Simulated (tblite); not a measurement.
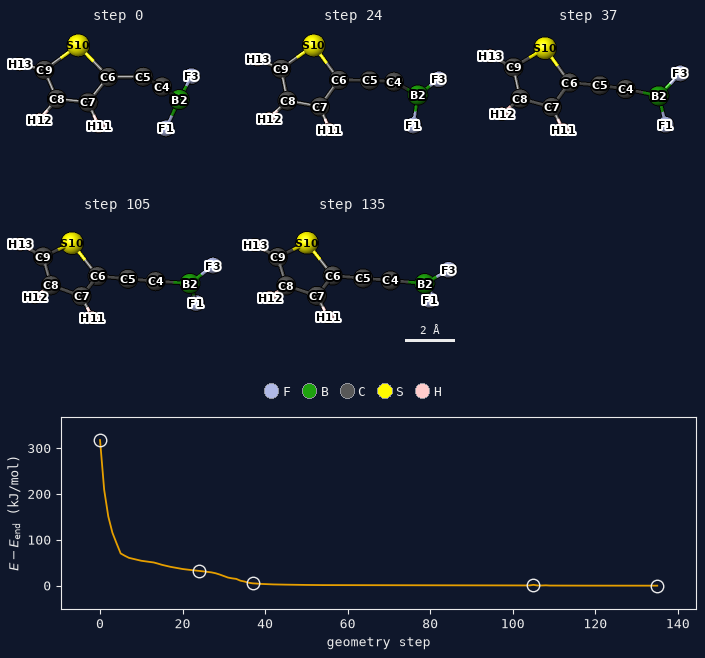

Frames of a relaxation of C$_{6}$H$_{3}$BF$_{2}$S (charge +1, multiplicity 2), marked on the history of the run. Style: ball-and-stick. Shown at a tilt.

Computed with GFN2-xTB geometry optimisation, gas phase (tblite 0.8.0). 

What happens along the run?

Answer. The atom that moves furthest after the best rigid fit is F3 (1.70 Å). By element the largest moves are F 1.70 Å, C 1.56 Å, H 1.22 Å, S 0.79 Å, B 0.50 Å. Among the contacts that change: F1–B2 1.469 → 1.299 Å, B2–F3 1.443 → 1.299 Å, C4–C5 1.321 → 1.225 Å, C5–C6 1.461 → 1.370 Å. Bond angles that change, for instance: C4–C5–C6 119.9° → 179.4°, C5–C6–S10 133.6° → 120.8°, C7–C6–S10 99.5° → 110.7°. After 135 geometry steps the energy has fallen by 317.9 kJ/mol. From step 0 to 24: C5 moves most (0.78 Å), energy −285.7 kJ/mol. From step 24 to 37: F atoms move most (0.72 Å), energy −27.2 kJ/mol. From step 37 to 105: F1 moves most (0.76 Å), energy −3.30 kJ/mol. From step 105 to 135: F3 moves most (0.19 Å), energy −1.77 kJ/mol.

| step | E − E(0), kJ/mol |
| --- | --- |
| 0 | 0.00 |
| 1 | -108.45 |
| 2 | -166.92 |
| 3 | -202.28 |
| 4 | -225.36 |
| 5 | -247.60 |
| 6 | -252.65 |
| 7 | -257.18 |
| 8 | -259.38 |
| 9 | -261.80 |
| 10 | -263.57 |
| 17 | -276.67 |
| 23 | -284.69 |
| 30 | -296.95 |
| 36 | -311.55 |
| 43 | -315.42 |
| 49 | -316.19 |
| 56 | -316.73 |
| 63 | -316.79 |
| 69 | -316.93 |
| 76 | -317.05 |
| 82 | -317.15 |
| 89 | -317.20 |
| 96 | -317.27 |
| 102 | -317.34 |
| 109 | -317.69 |
| 115 | -317.83 |
| 122 | -317.87 |
| 128 | -317.92 |
| 135 | -317.95 |

The GFN2-xTB geometry optimisation behind this (13 atoms in its input) took 0.8 s on one thread of Arm Neoverse V2, with a peak memory of 0.18 GiB. The host was shared with other jobs.
